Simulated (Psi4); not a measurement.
**AlF3 (SMILES F[Al](F)F) at wB97X-V/6-311+G(d,p)**

What is the vertical singlet–triplet gap of AlF3 at wB97X-V/6-311+G**? Input form: a Python script.

Program for the calculation: Psi4 1.11.

## Step 1: The structure to begin with

AlF3 has 4 atoms, charge 0, and is taken as a singlet. As SMILES, `F[Al](F)F`. The shape is that of a PBE0-D4/def2-TZVP optimisation.

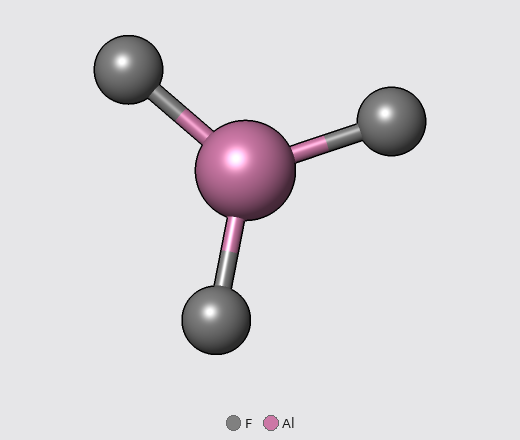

The structure, seen from a chosen angle (fluorine grey, aluminium pink).

## Step 2: A single-point energy at wB97X-V/6-311+G(d,p)

alf3.py

```python
import psi4

psi4.set_memory(2200000000)
psi4.set_num_threads(1)
psi4.set_output_file('psi4.out', False)

geom = psi4.geometry("""
0 1
F      1.62404953    -1.36549720     2.23019808
Al     0.00000000    -0.00001890     0.00000000
F     -2.72260402    -1.15751394    -0.85058463
F      1.09855449     2.52303004    -1.37957566
units au
symmetry c1
no_reorient
no_com
""")

psi4.set_options({
    'basis': '6-311+G**',
    'puream': True,
    'e_convergence': 1e-09,
    'd_convergence': 1e-08,
    'scf_type': 'pk',
    'dft_radial_points': 99,
    'dft_spherical_points': 590,
})

e, wfn = psi4.energy('WB97X-V', return_wfn=True)
print('E =', round(e, 9))
```

Started as:

```
$ python alf3.py
```

psi4.out, cut to the lines that bear on the results:

```text
[...]
  Running in c1 symmetry.
[...]
  Nuclear repulsion =  159.600526173030318
[...]
  Multiplicity = 1
[...]
  Nalpha       = 20
  Nbeta        = 20
[...]
    Number of basis functions: 96
[...]
   @RKS iter   1:  -541.94095858137939   -9.62109e-01   8.29434e-03 ADIIS/DIIS
[...]
   @RKS iter  10:  -542.13226768505604   -6.93490e-12   5.30986e-09 DIIS
[...]
    Orbital Energies [Eh]
    ---------------------
    Doubly Occupied:
       1A    -56.136425     2A    -24.755625     3A    -24.755620
       4A    -24.755610     5A     -4.327168     6A     -2.875855
       7A     -2.870535     8A     -2.870535     9A     -1.321361
      10A     -1.308314    11A     -1.308309    12A     -0.636532
      13A     -0.593087    14A     -0.593083    15A     -0.572859
      16A     -0.559113    17A     -0.559112    18A     -0.550728
      19A     -0.550724    20A     -0.530394
[...]
  @RKS Final Energy:  -542.13226768505604
   => Energetics <=
    Nuclear Repulsion Energy =            159.6005261730303175
    One-Electron Energy =               -1073.7136290829066638
    Two-Electron Energy =                 408.5906254298417934
    DFT Exchange-Correlation Energy =     -36.7792845652463569
    Empirical Dispersion Energy =           0.0000000000000000
    VV10 Nonlocal Energy =                  0.1694943602248799
    Total Energy =                       -542.1322676850560356
[...]
 Multipole Moments:
 ------------------------------------------------------------------------------------
     Multipole            Electronic (a.u.)      Nuclear  (a.u.)        Total (a.u.)
 ------------------------------------------------------------------------------------
 L = 1.  Multiply by 2.5417464519 to convert [e a0] to [Debye]
 Dipole X            :         -0.0000260            0.0000000           -0.0000260
 Dipole Y            :          0.0000097           -0.0000756           -0.0000659
 Dipole Z            :         -0.0003605            0.0003401           -0.0000204
 Magnitude           :                                                    0.0000737
[...]
```

Standard output:

```text
E = -542.132267685
```

Run time: 78 s. Hardware: 1 thread of Intel Xeon at 2.50GHz (Skylake/Cascade Lake), shared host; peak memory 0.91 GiB.

## Step 3: The triplet, same level

calc.py

```python
import psi4

psi4.set_memory(2200000000)
psi4.set_num_threads(1)
psi4.core.set_output_file('output.dat', False)

m = psi4.geometry("""
0 3
F
Al 1 1.628959
F 2 1.62896 1 120.00107
F 2 1.628957 1 119.99909 3 179.99852
symmetry c1
""")

psi4.set_options({
    'reference': 'uks',
    'puream': True,
    'e_convergence': 1e-09,
    'd_convergence': 1e-08,
    'scf_type': 'pk',
    'dft_radial_points': 99,
    'dft_spherical_points': 590,
    'maxiter': 100,
})

E, wfn = psi4.energy("wb97x-v/6-311+G**", molecule=m, return_wfn=True)
print('E =', round(E, 9))
```

Started as:

```
$ python calc.py
```

output.dat, cut to the lines that bear on the results:

```text
[...]
  Running in c1 symmetry.
[...]
  Nuclear repulsion =  159.600555430135813
[...]
  Multiplicity = 3
[...]
  Nalpha       = 21
  Nbeta        = 19
[...]
    Number of basis functions: 96
[...]
   @UKS iter   1:  -541.72757204269715   -7.48712e-01   5.32008e-03 DIIS/ADIIS
[...]
   @UKS iter  15:  -541.80594778036379   -7.27596e-12   4.57126e-09 DIIS
[...]
   @S^2 Observed:                2.009993743E+00
[...]
    Orbital Energies [Eh]
    ---------------------
    Alpha Occupied:
       1A    -56.120561     2A    -24.839003     3A    -24.838996
       4A    -24.838985     5A     -4.312810     6A     -2.857929
       7A     -2.857928     8A     -2.856147     9A     -1.395674
      10A     -1.384664    11A     -1.384655    12A     -0.696686
      13A     -0.666498    14A     -0.666494    15A     -0.645323
      16A     -0.645323    17A     -0.631923    18A     -0.629240
      19A     -0.612504    20A     -0.612496    21A     -0.218724
    Alpha Virtual:
      22A      0.012705    23A      0.051084    24A      0.051088
      25A      0.083772    26A      0.084748    27A      0.152133
[...]
  @UKS Final Energy:  -541.80594778036379
   => Energetics <=
    Nuclear Repulsion Energy =            159.6005554301358131
    One-Electron Energy =               -1071.8905929521142752
    Two-Electron Energy =                 406.9661726570773226
    DFT Exchange-Correlation Energy =     -36.6504814102711123
    Empirical Dispersion Energy =           0.0000000000000000
    VV10 Nonlocal Energy =                  0.1683984948084254
    Total Energy =                       -541.8059477803637947
[...]
 Multipole Moments:
 ------------------------------------------------------------------------------------
     Multipole            Electronic (a.u.)      Nuclear  (a.u.)        Total (a.u.)
 ------------------------------------------------------------------------------------
 L = 1.  Multiply by 2.5417464519 to convert [e a0] to [Debye]
 Dipole X            :          0.0001031           -0.0000034            0.0000997
 Dipole Y            :          0.0000366           -0.0000024            0.0000342
 Dipole Z            :         -0.0000053           -0.0000003           -0.0000056
 Magnitude           :                                                    0.0001055
[...]
```

On the terminal:

```text
E = -541.80594778
```

Wall time 1.9 min (1 thread of Intel Xeon at 2.50GHz (Skylake/Cascade Lake), shared host); peak memory 0.91 GiB.

## Step 4: What came out

At wB97X-V/6-311+G**:

| quantity | value |
| --- | --- |
| singlet: total energy | -542.13227 Eh |
| singlet: dipole moment | 0.00 D |
| singlet: HOMO energy | -14.43 eV |
| singlet: LUMO energy | 0.05 eV |
| singlet: HOMO–LUMO gap | 14.48 eV |
| triplet: total energy | -541.80595 Eh |
| triplet: dipole moment | 0.00 D |
| triplet: HOMO energy (highest over α and β) | -5.95 eV |
| triplet: ⟨S²⟩ | 2.010 |
| vertical energy of the triplet above the singlet | 8.880 eV |

In words: At this shape the triplet lies 8.88 eV (205 kcal/mol) above the singlet.
